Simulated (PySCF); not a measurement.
NMR shielding calculation, with input and output: C$_{5}$H$_{5}$FO

The run: NMR shielding calculation of C$_{5}$H$_{5}$FO. Method and program: GIAO BHandHLYP/pcSseg-1 NMR shielding, non-relativistic, gas phase (PySCF 2.14.0).

The geometry comes from this level: GFN2-xTB. It belongs to a series of runs on one base structure; here: BHandHLYP/pcSseg-1; conv 1e-06. Figures and captions count atoms from 1; the log counts them from 0 in places.

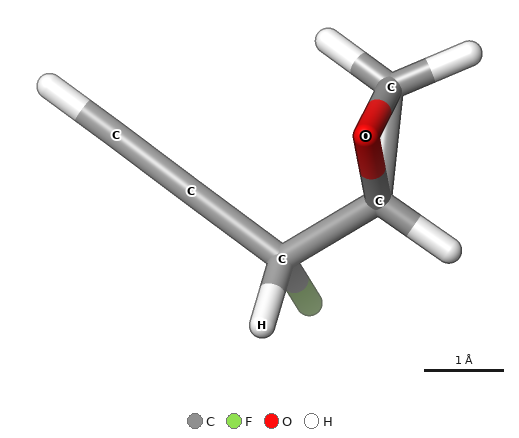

Figure 1. The structure as given in the input (stick view, seen at a tilt). Bond lengths as drawn: C–C 1.20 to 1.52 Å, C–F 1.39 Å, C–H 1.05 to 1.10 Å and C–O 1.39 to 1.40 Å.

## Input
```
{"job": {"kind": "nmr", "xc": "BHandHLYP", "basis": "pcSseg-1", "pop": true, "scf": {"conv": 1e-06}}, "charge": 0, "multiplicity": 1}
C      2.333643     0.622538     0.544209
C      1.422903    -0.043801     0.146691
C      0.320837    -0.874701    -0.301899
F      0.395622    -2.128665     0.287746
C     -1.048618    -0.294251     0.031395
C     -1.242308     0.695486     1.092743
O     -1.282488     1.044670    -0.262235
H      3.135041     1.216918     0.868976
H      0.399766    -1.043981    -1.386974
H     -1.862338    -0.979500    -0.200183
H     -2.190140     0.731141     1.616700
H     -0.380723     1.053461     1.643211
```

The first line tells a small driver script what to run in PySCF; the rest is the geometry in Å.

Hardware: 1 CPU thread, shared host.

Run as:
```bash
OMP_NUM_THREADS=1 python <driver script> task.json out
```

## Log
```
final grid: 105712 points
cycle   1  E = -368.1272319373  dE =  1.392e+00  |g| = 7.551e-01  |ddm| = 3.283e+00
cycle   2  E = -368.1034870121  dE =  2.374e-02  |g| = 8.874e-01  |ddm| = 1.324e+00
cycle   3  E = -368.2361579171  dE = -1.327e-01  |g| = 8.397e-02  |ddm| = 7.291e-01
cycle   4  E = -368.2369753086  dE = -8.174e-04  |g| = 5.887e-02  |ddm| = 1.008e-01
cycle   5  E = -368.2377355462  dE = -7.602e-04  |g| = 1.412e-02  |ddm| = 4.674e-02
cycle   6  E = -368.2377782323  dE = -4.269e-05  |g| = 4.305e-03  |ddm| = 1.331e-02
cycle   7  E = -368.2377821141  dE = -3.882e-06  |g| = 1.022e-03  |ddm| = 3.701e-03
cycle   8  E = -368.2377823016  dE = -1.875e-07  |g| = 2.819e-04  |ddm| = 1.035e-03
converged SCF energy = -368.2377823016

GIAO shielding tensors (ppm)
atom      isotropic    diamagn.    paramagn.     s11        s22        s33       span
  0 C       99.130     258.020    -158.890     25.794     35.822    235.773    209.979
  1 C      106.006     265.630    -159.623      6.890      9.149    301.979    295.089
  2 C      103.784     236.374    -132.590     71.369     89.442    150.541     79.172
  3 F      400.074     471.257     -71.183    353.975    406.132    440.116     86.141
  4 C      140.032     247.813    -107.781     84.394    148.346    187.356    102.962
  5 C      146.363     251.045    -104.682     97.589    157.015    184.485     86.896
  6 O      335.519     396.176     -60.657    177.077    388.914    440.568    263.491
  7 H       29.712      33.297      -3.584     24.678     25.168     39.291     14.613
  8 H       26.244      26.778      -0.534     23.883     25.181     29.669      5.786
  9 H       28.939      29.075      -0.135     22.498     27.140     37.179     14.681
 10 H       29.308      28.609       0.699     23.650     26.048     38.225     14.575
 11 H       28.821      30.524      -1.703     22.588     28.446     35.430     12.842
```

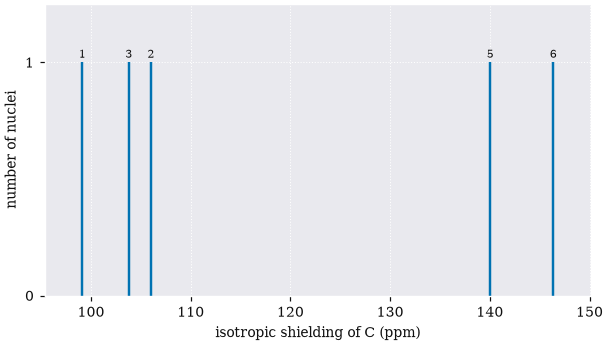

Figure 2. Isotropic shieldings of the carbon nuclei in this fixed geometry, labelled by atom number; shielding grows to the right, so chemical shift grows to the left. The least shielded is C1 (99.1 ppm), the most shielded C6 (146.4 ppm).

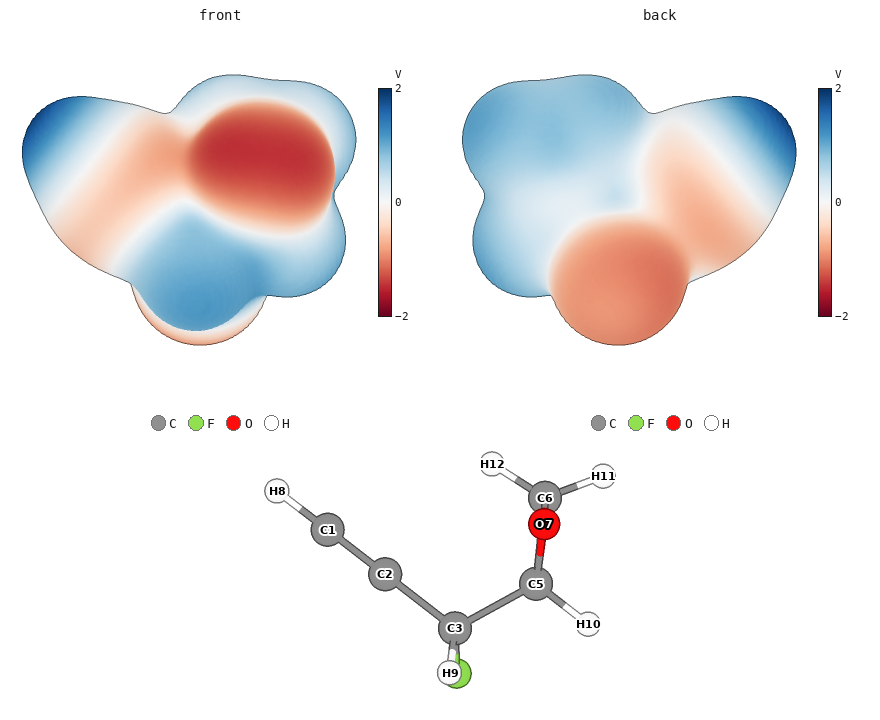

Figure 3. The molecular electrostatic potential painted on the density surface at 0.002 e/bohr³, seen at a tilt and from behind; red is negative and blue positive. The bare structure is drawn below in the same view. Its dipole moment is 0.91 D.

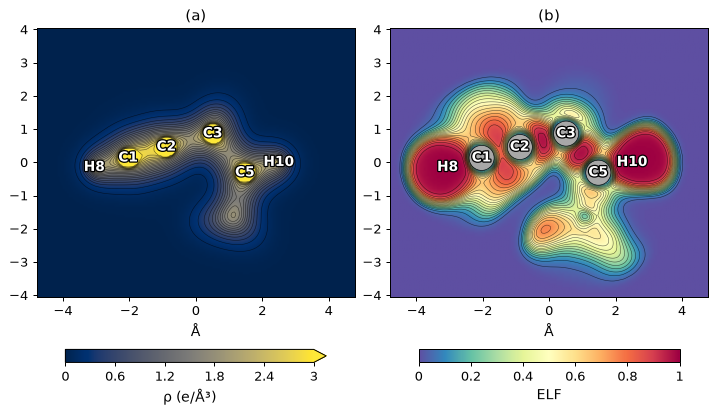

Figure 4. (a) total electron density; (b) ELF on the plane of atoms C2, C3 and C5. Grey discs, where drawn, cover atomic cores. The section cuts through C and H sites. C–C (1.20 Å): ρ at the midpoint is about 2.8 e/Å³; the ELF peaks at about 0.85 between the atoms (a double or triple bond). C–H (1.05 Å): ρ is about 2.2 e/Å³ halfway; the ELF climbs to about 1 towards the hydrogen, as it does in any bond to H (a covalent bond by its length).

## Summary

| quantity | value |
| --- | --- |
| outcome | converged |
| total energy | −368.237782 hartree |
| HOMO | −9.33 eV |
| LUMO | 1.27 eV |
| dipole moment | 0.91 D |
| isotropic shielding, C | 99.1 to 146.4 ppm |
| isotropic shielding, F | 400.1 ppm |
| isotropic shielding, O | 335.5 ppm |
| isotropic shielding, H | 26.2 to 29.7 ppm |
| wall time | 25 s |
| peak memory | 0.81 GiB |

## Remarks

Settings chosen away from the usual ones: BHandHLYP/pcSseg-1; conv 1e-06.

Hardware used: one thread of Intel Xeon Platinum 8259CL. The machine was shared with other jobs.
